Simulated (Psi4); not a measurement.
**M06-2X/def2-TZVPP (core potential) run of CsCl (SMILES [Cl][Cs])**

Aim: the vertical ionisation energy of CsCl at M06-2X/def2-TZVPP (core potential), from 2 runs. 

Program for the calculation: Psi4 1.11.

2 further runs of the same task are left out: 1 that didn't finish, 1 set aside as unsound or not needed.

### Step 1. The structure to begin with

CsCl has 2 atoms, charge 0, and is taken as a singlet. SMILES: `[Cl][Cs]`. Geometry: the measured bond length.

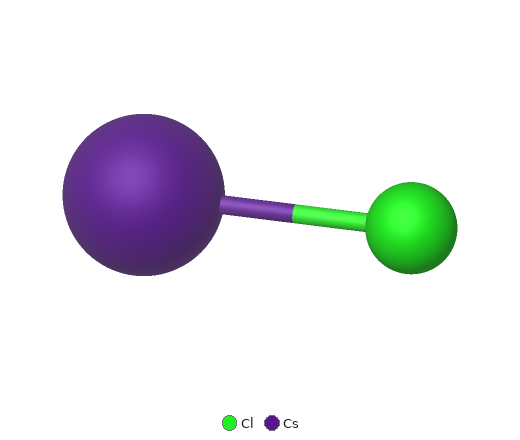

The structure, seen from a chosen angle (chlorine green, caesium purple).

### Step 2. Energy and gradient at M06-2X/def2-TZVPP (core potential)

The input, input.in:

```
memory 1.6 GB

molecule m {
  0 1
  Cl     0.000000     0.000000     0.000000
  Cs     0.000000     0.000000     2.906272
  symmetry c1
  no_reorient
  no_com
}

set basis def2-TZVPP
set puream true
set e_convergence 1e-09
set d_convergence 1e-08
set scf_type pk
set dft_radial_points 99
set dft_spherical_points 590

gradient('m06-2x')
```

Command:

```bash
$ psi4 -i input.in -o input.out -n 1
```

input.out:

```text
[...]
    !!!  WARNING: ECP capability is in beta. Please check occupations closely.  !!!
[...]
  Running in c1 symmetry.
[...]
  Nuclear repulsion =   27.858408721726665
[...]
  Multiplicity = 1
[...]
  Nalpha       = 13
  Nbeta        = 13
[...]
    Number of basis functions: 78
[...]
   @RKS iter   1:  -480.29127989977417   -5.95051e-01   5.24910e-03 DIIS/ADIIS
[...]
   @RKS iter  10:  -480.37320818766528   -5.57066e-12   4.29265e-09 DIIS
[...]
    Orbital Energies [Eh]
    ---------------------
    Doubly Occupied:
       1A   -102.493307     2A     -9.656451     3A     -7.375198
       4A     -7.375176     5A     -7.375176     6A     -1.132983
       7A     -0.761150     8A     -0.588975     9A     -0.588975
      10A     -0.579856    11A     -0.268640    12A     -0.266926
      13A     -0.266926
[...]
  @RKS Final Energy:  -480.37320818766528
   => Energetics <=
    Nuclear Repulsion Energy =             27.8584087217266649
    One-Electron Energy =                -726.8980932697161279
    Two-Electron Energy =                 233.6413088921673875
    DFT Exchange-Correlation Energy =     -14.9748325318431483
    Empirical Dispersion Energy =           0.0000000000000000
    VV10 Nonlocal Energy =                  0.0000000000000000
    Total Energy =                       -480.3732081876652842
[...]
 Multipole Moments:
 ------------------------------------------------------------------------------------
     Multipole            Electronic (a.u.)      Nuclear  (a.u.)        Total (a.u.)
 ------------------------------------------------------------------------------------
 L = 1.  Multiply by 2.5417464519 to convert [e a0] to [Debye]
 Dipole X            :         -0.0000000            0.0000000           -0.0000000
 Dipole Y            :         -0.0000000            0.0000000           -0.0000000
 Dipole Z            :        -45.3534843           49.4285231            4.0750388
 Magnitude           :                                                    4.0750388
[...]
  -Total Gradient:
     Atom            X                  Y                   Z
    ------   -----------------  -----------------  -----------------
       1        0.000000000079     0.000000000008     0.002564066036
       2       -0.000000000088    -0.000000000009    -0.005791024118
[...]
```

Wall time 6.9 s (1 thread of Intel Xeon 6975P-C (Granite Rapids), shared host); peak memory 0.78 GiB.

### Step 3. The doublet cation, same level

The input, clcs.xyz:

```xyz
2
ClCs
Cl     0.000000     0.000000     0.000000
Cs     0.000000     0.000000     2.906272
```

The input, run_ase.py:

```python
import numpy as np
from ase.calculators.psi4 import Psi4
from ase.io import read

a = read('clcs.xyz')
calc = Psi4(atoms=a, method='m06-2x', basis='def2-TZVPP', memory='1600MB', num_threads=1, charge=1, multiplicity=2, label='clcs', reference='uks')
calc.psi4.set_options({'puream': True, 'e_convergence': 1e-09, 'd_convergence': 1e-08, 'scf_type': 'pk', 'dft_radial_points': 99, 'dft_spherical_points': 590, 'maxiter': 200})
a.calc = calc

forces = a.get_forces()
print(f'energy: {a.get_potential_energy():.6f} eV')
print('forces / eV A^-1')
print(np.round(forces, 5))
```

Command:

```bash
$ python run_ase.py
```

clcs.dat:

```text
[...]
    !!!  WARNING: ECP capability is in beta. Please check occupations closely.  !!!
[...]
  Running in c1 symmetry.
[...]
  Nuclear repulsion =   27.858408721726665
[...]
  Multiplicity = 2
[...]
  Nalpha       = 13
  Nbeta        = 12
[...]
    Number of basis functions: 78
[...]
   @UKS iter   1:  -480.04196202317684   -3.45789e-01   2.69585e-03 ADIIS/DIIS
[...]
   @UKS iter  11:  -480.05680345929932   -4.03588e-12   7.20870e-09 DIIS
[...]
   @S^2 Observed:                7.530051781E-01
[...]
    Orbital Energies [Eh]
    ---------------------
    Alpha Occupied:
       1A   -102.868741     2A    -10.025417     3A     -7.761819
       4A     -7.740795     5A     -7.740795     6A     -1.332873
       7A     -1.123507     8A     -0.797056     9A     -0.782018
      10A     -0.782018    11A     -0.633535    12A     -0.596596
      13A     -0.596596
    Alpha Virtual:
      14A     -0.173143    15A     -0.117749    16A     -0.117705
      17A     -0.116013    18A     -0.114540    19A     -0.114540
      20A     -0.106795    21A     -0.106795    22A     -0.087509
      23A     -0.058038    24A     -0.048967    25A     -0.048967
[...]
  @UKS Final Energy:  -480.05680345929932
   => Energetics <=
    Nuclear Repulsion Energy =             27.8584087217266649
    One-Electron Energy =                -719.0847570893482725
    Two-Electron Energy =                 225.9883390627841777
    DFT Exchange-Correlation Energy =     -14.8187941544618500
    Empirical Dispersion Energy =           0.0000000000000000
    VV10 Nonlocal Energy =                  0.0000000000000000
    Total Energy =                       -480.0568034592993172
[...]
 Multipole Moments:
 ------------------------------------------------------------------------------------
     Multipole            Electronic (a.u.)      Nuclear  (a.u.)        Total (a.u.)
 ------------------------------------------------------------------------------------
 L = 1.  Multiply by 2.5417464519 to convert [e a0] to [Debye]
 Dipole X            :         -0.0000021            0.0000000           -0.0000021
 Dipole Y            :          0.0000154            0.0000000            0.0000154
 Dipole Z            :         64.4854725          -63.6205596            0.8649129
 Magnitude           :                                                    0.8649129
[...]
  -Total Gradient:
     Atom            X                  Y                   Z
    ------   -----------------  -----------------  -----------------
       1        0.000000035757    -0.000000265769     0.019283790390
       2       -0.000000031234     0.000000232143    -0.019246530953
[...]
```

Standard output:

```text
energy: -13063.010993 eV
forces / eV A^-1
[[-0.0000e+00  1.0000e-05 -9.9161e-01]
 [ 0.0000e+00 -1.0000e-05  9.8970e-01]]
```

Run time: 9 s. Hardware: 1 thread of Intel Xeon 6975P-C (Granite Rapids), shared host; peak memory 0.79 GiB.

### Step 4. Outcome

Level: M06-2X/def2-TZVPP (core potential).

| quantity | value |
| --- | --- |
| singlet CsCl: total energy | -480.37321 Eh |
| singlet CsCl: dipole moment | 10.36 D |
| singlet CsCl: HOMO energy | -7.26 eV |
| singlet CsCl: LUMO energy | -1.13 eV |
| singlet CsCl: HOMO–LUMO gap | 6.14 eV |
| doublet cation: total energy | -480.05680 Eh |
| doublet cation: HOMO energy (highest over α and β) | -15.68 eV |
| doublet cation: LUMO energy (lowest over α and β) | -9.82 eV |
| doublet cation: ⟨S²⟩ | 0.753 |
| doublet cation: largest force on an atom | 0.992 eV/Å |
| vertical ionisation energy (to the doublet cation) | 8.610 eV |

**Reading.** Removing an electron at fixed nuclei costs 8.61 eV (199 kcal/mol). −ε(HOMO) before ionisation, 7.26 eV, is 1.35 eV below this ionisation energy.
